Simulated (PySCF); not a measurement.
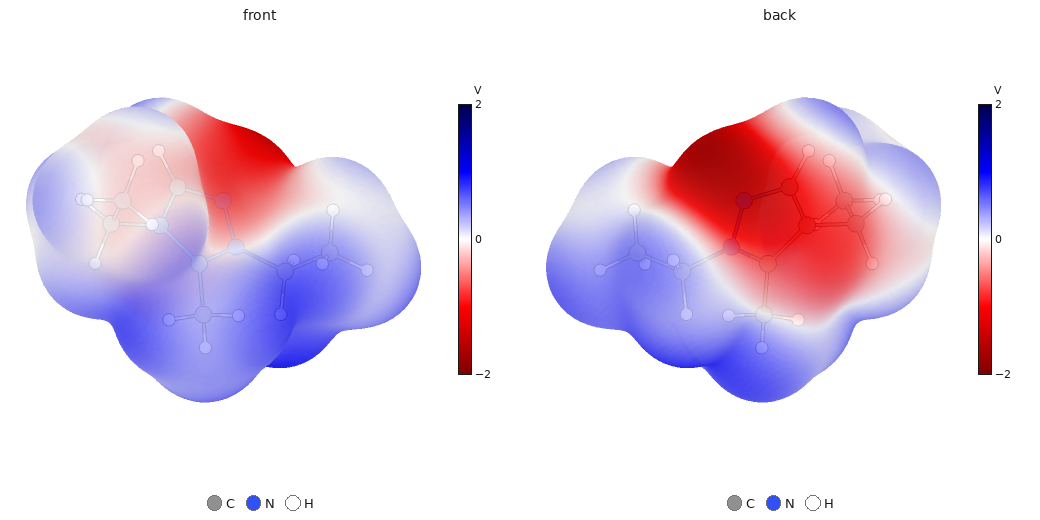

Figure 1: C$_{8}$H$_{14}$N$_{2}$. The electrostatic potential painted on the density surface at 0.001 e/bohr³, seen from the front and from behind; red is negative and blue positive.

Geometry: GFN2-xTB.

Computed with PBE0/pcSseg-1, SCF density, gas phase, non-relativistic in PySCF 2.14.0.

```yaml
atoms:
  - { symbol: C, position_ang: [-3.0234, -0.7767, 0.0403] }
  - { symbol: C, position_ang: [-2.2875, 0.2628, 0.8879] }
  - { symbol: C, position_ang: [-0.8085, 0.0830, 0.7974] }
  - { symbol: C, position_ang: [0.0133, -0.6556, 1.6630] }
  - { symbol: N, position_ang: [1.2700, -0.6304, 1.2667] }
  - { symbol: N, position_ang: [1.2923, 0.1091, 0.1592] }
  - { symbol: C, position_ang: [2.5278, 0.2790, -0.5560] }
  - { symbol: C, position_ang: [2.7419, -0.8439, -1.5700] }
  - { symbol: C, position_ang: [0.0576, 0.5590, -0.1730] }
  - { symbol: C, position_ang: [-0.1979, 1.4219, -1.3559] }
  - { symbol: H, position_ang: [-4.0997, -0.6351, 0.1100] }
  - { symbol: H, position_ang: [-2.7820, -1.7802, 0.3836] }
  - { symbol: H, position_ang: [-2.7297, -0.6935, -1.0038] }
  - { symbol: H, position_ang: [-2.5609, 1.2667, 0.5525] }
  - { symbol: H, position_ang: [-2.5960, 0.1610, 1.9304] }
  - { symbol: H, position_ang: [-0.2658, -1.1887, 2.5505] }
  - { symbol: H, position_ang: [2.5222, 1.2511, -1.0556] }
  - { symbol: H, position_ang: [3.3307, 0.2612, 0.1850] }
  - { symbol: H, position_ang: [2.7248, -1.8032, -1.0592] }
  - { symbol: H, position_ang: [3.7025, -0.7247, -2.0635] }
  - { symbol: H, position_ang: [1.9588, -0.8393, -2.3247] }
  - { symbol: H, position_ang: [0.3783, 2.3462, -1.2953] }
  - { symbol: H, position_ang: [-1.2530, 1.6763, -1.3991] }
  - { symbol: H, position_ang: [0.0724, 0.9139, -2.2813] }
```

Where is the surface potential most negative and most positive?

The most negative region (about −1.7 V, or −39 kcal/mol for a unit charge) lies over N5, the most positive (about +0.8 V, or +18 kcal/mol for a unit charge) over H17 and H22. N5 is a likely acceptor of a hydrogen bond.

What dipole moment does the calculation give?

Its dipole moment is 2.64 D.

The PBE0/pcSseg-1 NMR shielding run behind this (24 atoms in its input) took 68 s of wall time on one thread (processor not recorded).
